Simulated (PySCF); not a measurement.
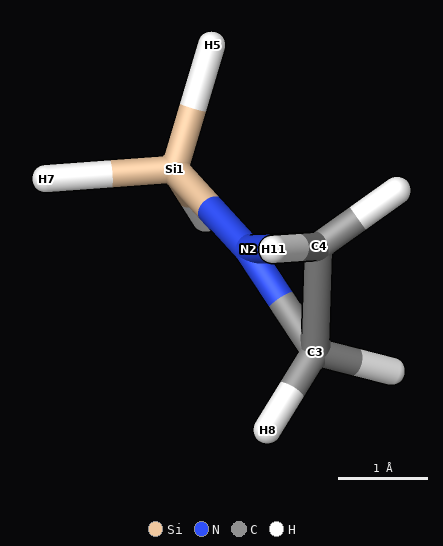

Fig. 1: The input geometry (stick view, seen at a tilt; atoms are numbered from 1 in the order of the input).

## NMR shielding calculation, with input and output: C2H7NSi

- system: C2H7NSi, SMILES [SiH3]N1CC1
- method: GIAO PBE0/pcSseg-2 NMR shielding, non-relativistic, gas phase (PySCF 2.14.0)

The geometry comes from this level: GFN2-xTB, coordinate held. Figures and captions count atoms from 1; the log counts them from 0 in places.

### Input file
```
{"job": {"kind": "nmr", "xc": "PBE0", "basis": "pcSseg-2", "every": 1, "pop": false}, "charge": 0, "multiplicity": 1}
Si     1.598553     0.521334     0.288212
N     -0.032612     0.077523     0.111999
C     -1.234675     0.248259    -0.619871
C     -0.995818    -0.958236     0.206512
H      2.385520    -0.704233     0.439585
H      1.989202     1.272619    -0.906311
H      1.759650     1.365760     1.481698
H     -1.927971     1.003891    -0.263293
H     -1.193023     0.166167    -1.701821
H     -0.785283    -1.903079    -0.285531
H     -1.520302    -1.062931     1.151412
```

The first line tells a small driver script what to run in PySCF; the rest is the geometry in Å.

Command:
```bash
OMP_NUM_THREADS=1 python <driver script> task.json out
```

### Output
```
coarse grid: 9200 points
cycle   1  E = -424.3756571524  dE =  4.299e-01  |g| = 3.306e-01  |ddm| = 2.273e+00
cycle   2  E = -424.3530046958  dE =  2.265e-02  |g| = 4.628e-01  |ddm| = 6.159e-01
cycle   3  E = -424.3998880648  dE = -4.688e-02  |g| = 5.272e-02  |ddm| = 3.682e-01
cycle   4  E = -424.4003186816  dE = -4.306e-04  |g| = 1.833e-02  |ddm| = 3.358e-02
cycle   5  E = -424.4003858753  dE = -6.719e-05  |g| = 6.326e-03  |ddm| = 1.455e-02
cycle   6  E = -424.4003944024  dE = -8.527e-06  |g| = 3.818e-04  |ddm| = 3.900e-03
final grid: 82944 points
cycle   7  E = -424.4070849178  dE = -6.124e-05  |g| = 6.549e-03  |ddm| = 3.460e-02
cycle   8  E = -424.4070771197  dE =  7.798e-06  |g| = 8.793e-03  |ddm| = 1.034e-02
cycle   9  E = -424.4070949507  dE = -1.783e-05  |g| = 8.418e-04  |ddm| = 6.152e-03
cycle  10  E = -424.4070950679  dE = -1.172e-07  |g| = 3.370e-04  |ddm| = 6.233e-04
cycle  11  E = -424.4070950910  dE = -2.311e-08  |g| = 4.248e-05  |ddm| = 2.014e-04
cycle  12  E = -424.4070950913  dE = -3.288e-10  |g| = 6.994e-06  |ddm| = 4.602e-05
```

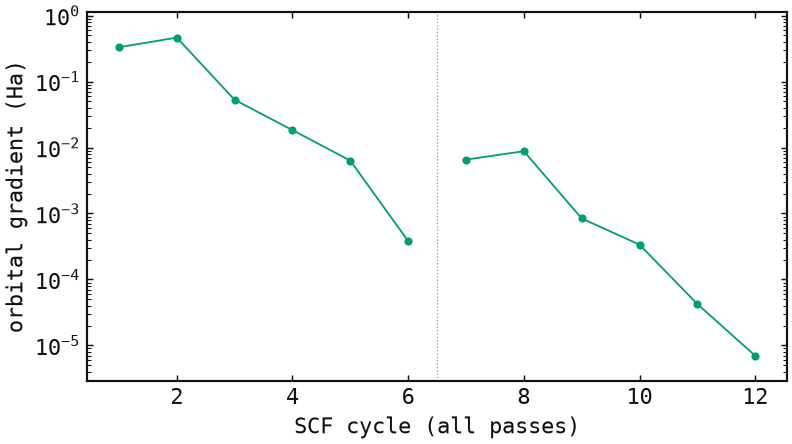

Fig. 2: Convergence of the self-consistent field: orbital gradient against the SCF cycle. The dotted line marks the change from a coarse to the final integration grid. The first 6 cycles use a coarse grid, the final grid takes over at cycle 7, and the field converges after 12 cycles in all.

```
converged SCF energy = -424.4070950913

GIAO shielding tensors (ppm)
atom      isotropic    diamagn.    paramagn.     s11        s22        s33       span
  0 Si     395.895     878.371    -482.476    359.331    364.251    464.102    104.771
  1 N      272.176     328.324     -56.148    165.357    296.259    354.911    189.554
  2 C      162.805     246.304     -83.498    118.249    165.475    204.692     86.444
  3 C      162.807     246.277     -83.470    118.218    165.546    204.657     86.439
  4 H       26.587      29.714      -3.127     23.077     25.098     31.585      8.508
  5 H       26.588      29.713      -3.125     23.077     25.106     31.580      8.503
  6 H       26.445      29.384      -2.940     22.900     24.208     32.226      9.326
  7 H       29.733      29.759      -0.026     23.635     26.494     39.070     15.436
  8 H       29.742      30.021      -0.279     23.785     26.923     38.517     14.732
  9 H       29.741      30.023      -0.281     23.790     26.916     38.518     14.728
 10 H       29.733      29.760      -0.028     23.638     26.489     39.071     15.434
```

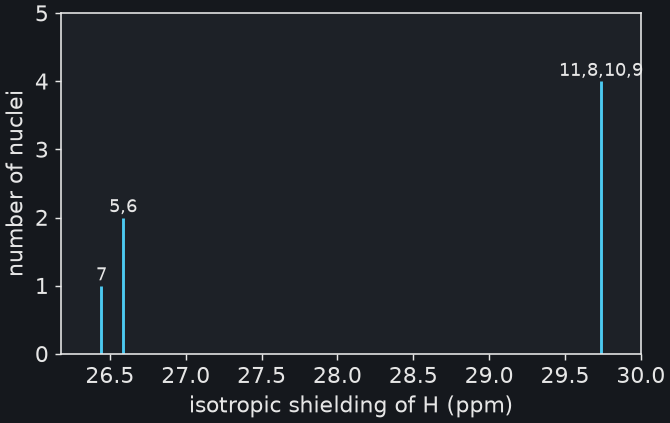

Fig. 3: Isotropic shieldings of the hydrogen nuclei in this fixed geometry, labelled by atom number; shielding grows to the right, so chemical shift grows to the left. The least shielded is H7 (26.4 ppm), the most shielded H9 (29.7 ppm).

### Key numbers

- outcome: converged
- total energy: −424.407095 hartree
- HOMO: −6.53 eV
- LUMO: 0.51 eV
- dipole moment: 0.94 D
- isotropic shielding, Si: 395.9 ppm
- isotropic shielding, N: 272.2 ppm
- isotropic shielding, C: 162.8 ppm
- isotropic shielding, H: 26.4 to 29.7 ppm
- hardware: 1 CPU thread, shared host
- wall time: 21 s
- peak memory: 0.91 GiB

Hardware: one thread of Arm Neoverse V2. The machine was shared with other jobs.
